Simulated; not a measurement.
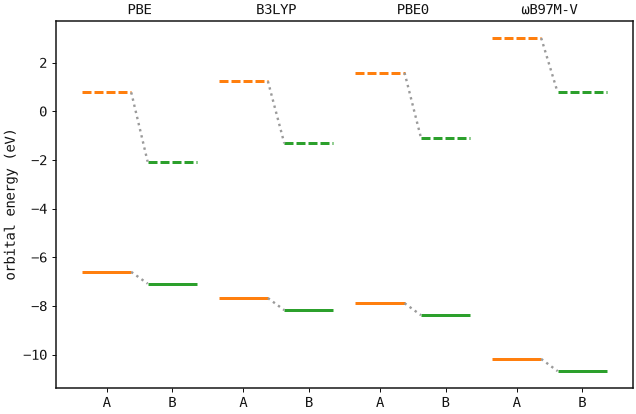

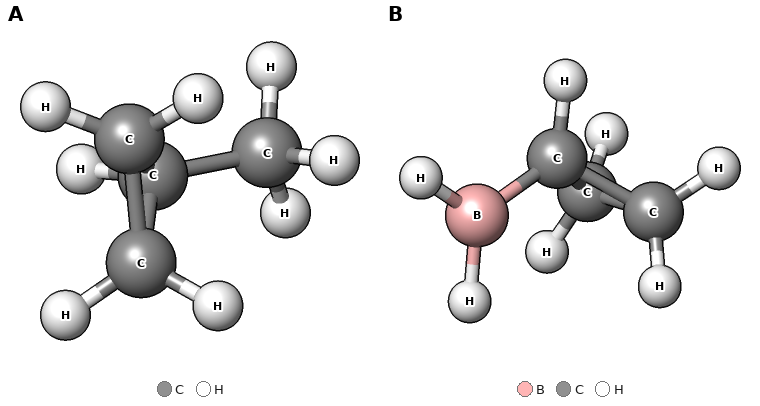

One change: A, C₄H₈ (SMILES CC1CC1), becomes B, C₃H₇B (SMILES BC1CC1). CH₃ on C is replaced by BH₂. HOMO (solid) and LUMO (dashed) computed in def2-TZVPP at PBE0-D4/def2-TZVP geometries, both minima by their frequencies, gas phase. Empty levels above zero depend strongly on the basis.

**What does the change do to HOMO and LUMO?**

PBE: the HOMO falls by 0.48 eV, the LUMO falls by 2.85 eV, and the separation goes from 7.38 to 5.01 eV. B3LYP: the HOMO falls by 0.50 eV, the LUMO falls by 2.55 eV, and the separation goes from 8.91 to 6.85 eV. PBE0: the HOMO falls by 0.49 eV, the LUMO falls by 2.67 eV, and the separation goes from 9.47 to 7.29 eV. ωB97M-V: the HOMO falls by 0.50 eV, the LUMO falls by 2.23 eV, and the separation goes from 13.19 to 11.46 eV.

**Do the functionals agree on the effect?**

They agree on the direction for both levels; the HOMO shift lies between −0.50 and −0.48 eV and the LUMO shift between −2.85 and −2.23 eV, while the separations themselves differ by up to 6.4 eV between functionals.
